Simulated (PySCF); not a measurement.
The calculation's input:

```
{"job": {"kind": "nmr", "xc": "PBE0", "basis": "pcSseg-1"}, "charge": 0, "multiplicity": 1}
C     -4.637938    -0.129342     0.015716
N     -3.314152     0.390739     0.110659
C     -2.321904    -0.388243     0.026366
C     -0.974741     0.098872     0.114065
C     -0.475489     1.366609     0.317875
C      0.921725     1.239808     0.302343
C      1.203260    -0.089856     0.091385
Si     2.792922    -1.072847    -0.082700
C      4.256013     0.093580     0.222107
O      0.046512    -0.776260    -0.021071
H     -5.184134     0.164015     0.913813
H     -5.130636     0.341962    -0.836831
H     -4.678140    -1.222122    -0.098650
H     -2.415624    -1.475345    -0.120642
H     -1.061273     2.250673     0.459361
H      1.642651     2.022277     0.428250
H      2.781107    -2.163963     0.900048
H      2.851966    -1.630110    -1.440677
H      4.265835     0.915067    -0.488442
H      5.196555    -0.438926     0.120769
H      4.226564     0.520356     1.220484
```

Run with:

```sh
OMP_NUM_THREADS=1 python probes_run.py task.json out
```

Geometry: GFN2-xTB.

Level of theory: PySCF, PBE0/pcSseg-1, SCF density, gas phase, non-relativistic.

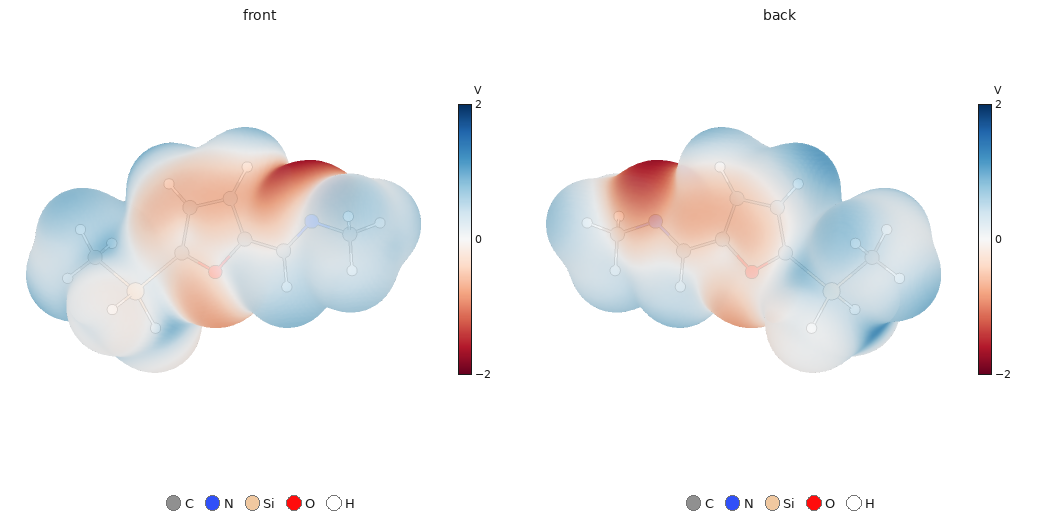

C7H11NOSi (SMILES C/N=C/c1ccc([SiH2]C)o1). The molecular electrostatic potential painted on the density surface at 0.002 e/bohr³, seen from the front and from behind; the colour scale runs from red (negative) to blue (positive).

**Where is the surface potential most negative and most positive?**

The most negative region (about −1.6 V, or −37 kcal/mol for a unit charge) lies over N2, the most positive (about +1.1 V, or +25 kcal/mol for a unit charge) over Si8 and H16. N2 is a likely acceptor of a hydrogen bond.

**What dipole moment does the calculation give?**

Its dipole moment is 0.67 D.

The PBE0/pcSseg-1 NMR shielding run behind this (21 atoms in its input) took 1.7 min (wall time) on one thread of Arm Neoverse N1, with a peak memory of 1.1 GiB. The host was shared with other jobs, which can slow a run.
